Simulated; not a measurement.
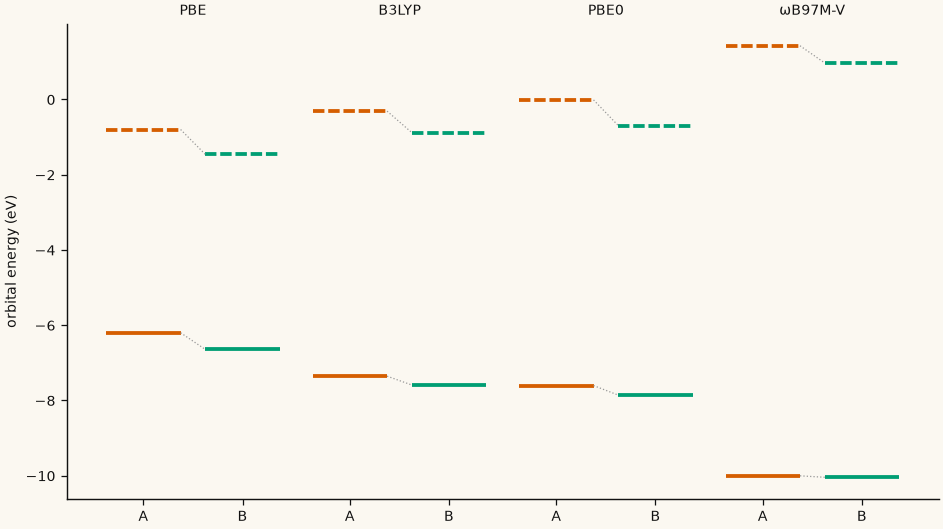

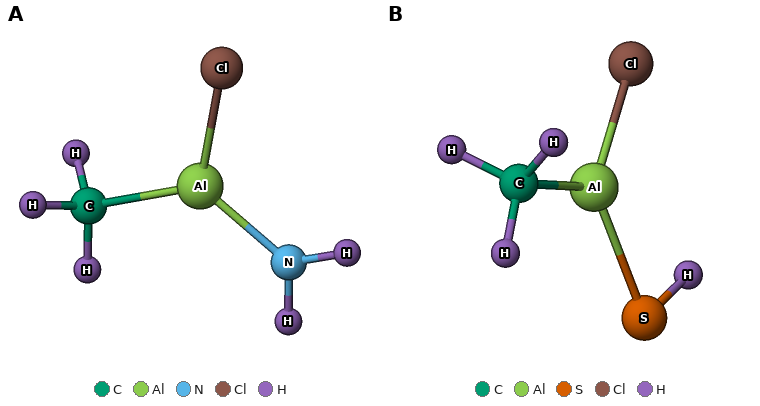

One change: A, CH₅AlClN (SMILES [CH3][Al]([NH2])[Cl]), becomes B, CH₄AlClS (SMILES [CH3][Al]([SH])[Cl]). NH₂ on Al is replaced by SH. HOMO (solid) and LUMO (dashed) computed in def2-TZVPP at PBE0-D4/def2-TZVP geometries, both minima by their frequencies, gas phase. Empty levels above zero depend strongly on the basis.

### What does the change do to HOMO and LUMO?

PBE: the HOMO falls by 0.44 eV, the LUMO falls by 0.66 eV, and the separation goes from 5.40 to 5.18 eV. B3LYP: the HOMO falls by 0.24 eV, the LUMO falls by 0.57 eV, and the separation goes from 7.04 to 6.71 eV. PBE0: the HOMO falls by 0.25 eV, the LUMO falls by 0.68 eV, and the separation goes from 7.59 to 7.16 eV. ωB97M-V: the HOMO falls by 0.04 eV, the LUMO falls by 0.46 eV, and the separation goes from 11.43 to 11.01 eV.

### Do the functionals agree on the effect?

They agree on the direction for both levels; the HOMO shift lies between −0.44 and −0.04 eV and the LUMO shift between −0.68 and −0.46 eV, while the separations themselves differ by up to 6.0 eV between functionals.
